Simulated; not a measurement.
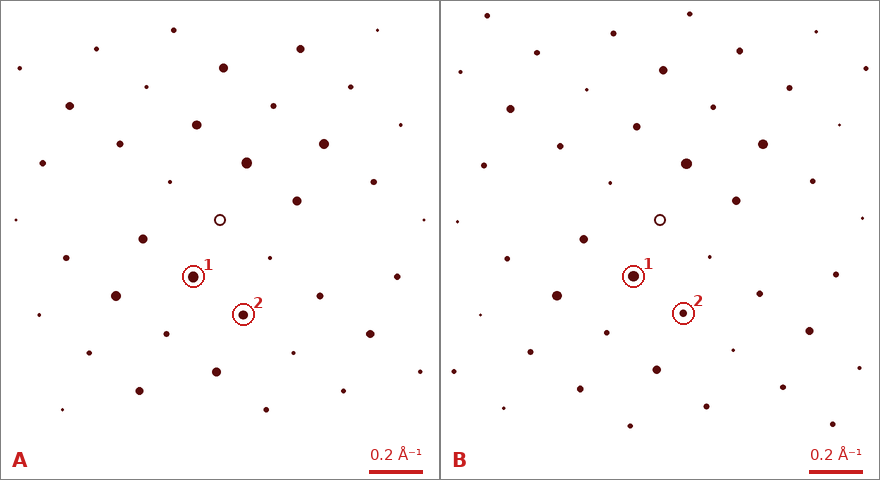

Kinematic electron diffraction patterns (200 kV, B = 0.5 Å², same scale) along [011] of the run's own cell, for the start and the end of one relaxation of GeI with the program, DFT PBE, scalar-relativistic, plane waves, PAW. k mesh 12×12×8. The start is a generated model structure, and the relaxation ends in the nearest stationary point of its symmetry, not necessarily the ground state. Spot 1 is -1 1 -1 and spot 2 is -2 1 -1 in both.

Start structure:

```yaml
crystal:
  lattice:
    - [2.24421, -6.78040, 0.00000]
    - [2.24421, 6.78040, 0.00000]
    - [0.00000, 0.00000, 5.44420]
  atoms:
    - { symbol: Ge, position: [0.00080, 0.99920, 0.75000] }
    - { symbol: Ge, position: [0.99920, 0.00080, 0.25000] }
    - { symbol: I, position: [0.62839, 0.37161, 0.75000] }
    - { symbol: I, position: [0.37161, 0.62839, 0.25000] }
```

Q: Which pattern belongs to the start structure, and which to the relaxed one?

A: B is the start: its cell gives d(1) = 4.245 Å, d(2) = 2.749 Å and an angle of 39.2°. A is the relaxed structure, with d(1) = 4.199 Å (-1.1 %), d(2) = 2.705 Å (-1.6 %) and 39.0°.

Q: Name reflections whose intensity changes strongly on relaxation.

A: 2 -3 3 goes from 9.8 to 4.4 % of the strongest spot; 2 -1 1 goes from 25 to 52 % of the strongest spot.

Q: What did the relaxation do to the structure and the energy?

A: The volume changed by -4.0 % to 39.78 Å³ an atom; with the mean shift removed, the atoms moved by up to 0.17 Å relative to the cell; the space group stayed Cmcm (No. 63); the free energy fell by 14 meV an atom. Relaxed cell: a = 6.904 Å, b = 6.904 Å, c = 5.478 Å, α = 90.00°, β = 90.00°, γ = 142.46°.

Cost: the PBE cell relaxation behind this (4 atoms in its input) took 6.8 min of wall time on one thread of Intel Xeon 6975P-C (Granite Rapids), with a peak memory of 1.1 GiB. The command was `dft run input.yaml --threads 1 --pin off --max-ram 2560MiB --backend cpu --events-out ev --progress --plain --runs-dir out`. The host was shared, so the time is rough. The program was a development build.
